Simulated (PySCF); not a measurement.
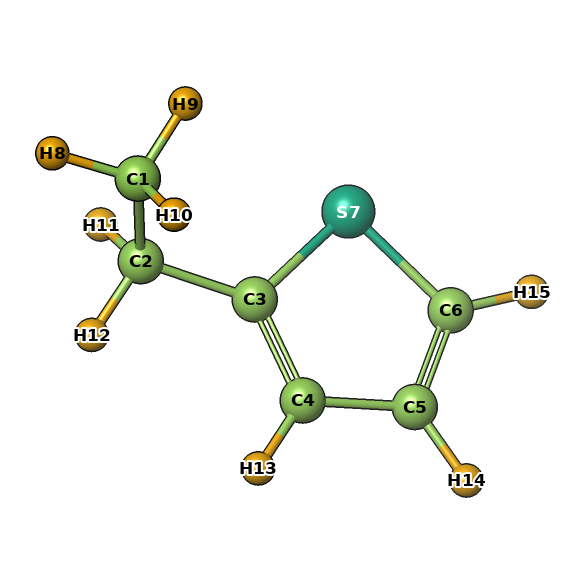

Computed geometry: PBE0-D3(BJ)/def2-SVP optimisation. No frequency run is at hand to confirm it as a minimum. Method: delta-SCF UKS SCAN, pcX-2 on the ionised atom, pcseg-1 elsewhere, spin-free X2C (PySCF 2.14.0).

Give the core-electron binding energies (to vacuum; p and d levels without spin–orbit splitting) of C1 1s, C2 1s, C3 1s, C4 1s, C5 1s, C6 1s, S7 1s, S7 2p.

| atom | level | binding energy (eV) |
| --- | --- | --- |
| C1 | 1s | 290.6 |
| C2 | 1s | 290.9 |
| C3 | 1s | 290.5 |
| C4 | 1s | 290.0 |
| C5 | 1s | 290.2 |
| C6 | 1s | 290.4 |
| S7 | 1s | 2477.6 |
| S7 | 2p | 170.1 |

Run time: the PySCF run behind this (15 atoms in its input) took 1.9 min of wall time on one thread (processor not recorded).
